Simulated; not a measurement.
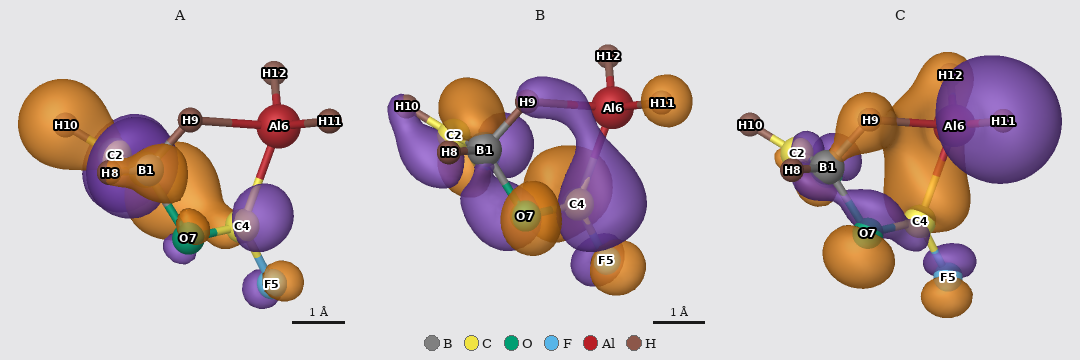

Figure 1: C2H5AlBFO2. Three frontier orbitals at ±0.1 Å⁻³ᐟ² (orange and purple are the two phases), in no order.

Theory: RKS PBE/6-31G.

```yaml
atoms:
  - { symbol: B, position_ang: [1.2189, 0.0255, 1.3968] }
  - { symbol: C, position_ang: [0.0801, 0.3478, 0.3000] }
  - { symbol: O, position_ang: [0.0898, 1.4444, -0.3218] }
  - { symbol: C, position_ang: [2.2249, 2.1105, 0.9923] }
  - { symbol: F, position_ang: [3.0459, 2.9100, 0.2396] }
  - { symbol: Al, position_ang: [0.9640, 2.5728, 2.5406] }
  - { symbol: O, position_ang: [2.4509, 0.8399, 0.8637] }
  - { symbol: H, position_ang: [1.5100, -1.1019, 1.6803] }
  - { symbol: H, position_ang: [0.8038, 0.6094, 2.4740] }
  - { symbol: H, position_ang: [-0.7545, -0.3654, 0.1091] }
  - { symbol: H, position_ang: [1.8183, 2.6605, 3.9059] }
  - { symbol: H, position_ang: [-0.4948, 3.1794, 2.2715] }
```

> Which picture is the HOMO−1, the HOMO and the LUMO?

C is the HOMO−1 (−7.73 eV). Its weight (Hirshfeld) is mainly on H11 (about 35 %), Al6 (about 25 %), O7 (about 10 %) and C4 (about 10 %). A is the HOMO (−6.11 eV). By Hirshfeld shares it lies mainly on O3 (about 55 %), C2 (about 15 %), B1 (about 10 %) and H10 (about 10 %). B is the LUMO (−3.37 eV). Its weight (Hirshfeld) is mainly on C4 (about 40 %), O7 (about 15 %), O3 (about 10 %), F5 (about 10 %) and C2 (about 10 %).

> What is the HOMO–LUMO gap?

2.74 eV between the orbital energies.

The PBE/6-31G relaxation behind this (12 atoms in its input) took 2.5 min of wall time on one thread of Intel Xeon Platinum 8488C (Sapphire Rapids), with a peak memory of 0.19 GiB. Command: `dft run input.yaml --threads 1 --pin off --max-ram 2048MiB --backend cpu --events-out ev --progress --plain --runs-dir out`. The host was shared, so the time is rough. The program was a development build.
